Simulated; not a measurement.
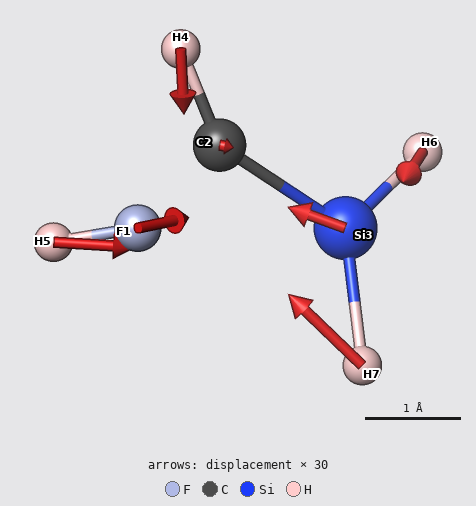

A relaxation of CH$_{4}$FSi (charge +1). The starting structure is drawn; red arrows show the displacements, magnified 30 times. The two geometries are superimposed by the best rigid fit.

The picture is a ball-and-stick view, seen at a tilt.

It is one of the separated reactants of a reaction.

Level of theory: RKS PBE0-D4/def2-TZVP. Settings: force threshold 0.005 eV/Å; at most 200 steps.

Describe the change and its energy.

Answer. The largest move after the best rigid fit is that of H7, 0.036 Å. Largest moves by element: H 0.036 Å, F 0.028 Å, Si 0.022 Å, C 0.005 Å. Near-neighbour distances that change, for instance: C2–Si3 1.739 → 1.716 Å, C2–H4 1.099 → 1.079 Å, Si3–H6 1.487 → 1.469 Å, F1–H5 0.962 → 0.945 Å. Over 6 geometry steps the energy falls by 0.75 kcal/mol. The largest force component goes from 0.65 to 0.0025 eV/Å.

Cost: the PBE0-D4/def2-TZVP run behind this (7 atoms in its input) took 9.5 s on 2 threads of Intel Xeon 6975P-C. Launch command: `dft run in.yaml --threads 2 --pin off --events-out ev --progress --plain --max-ram 4352MiB`. The host was shared, so the time is rough. The program was a development build.
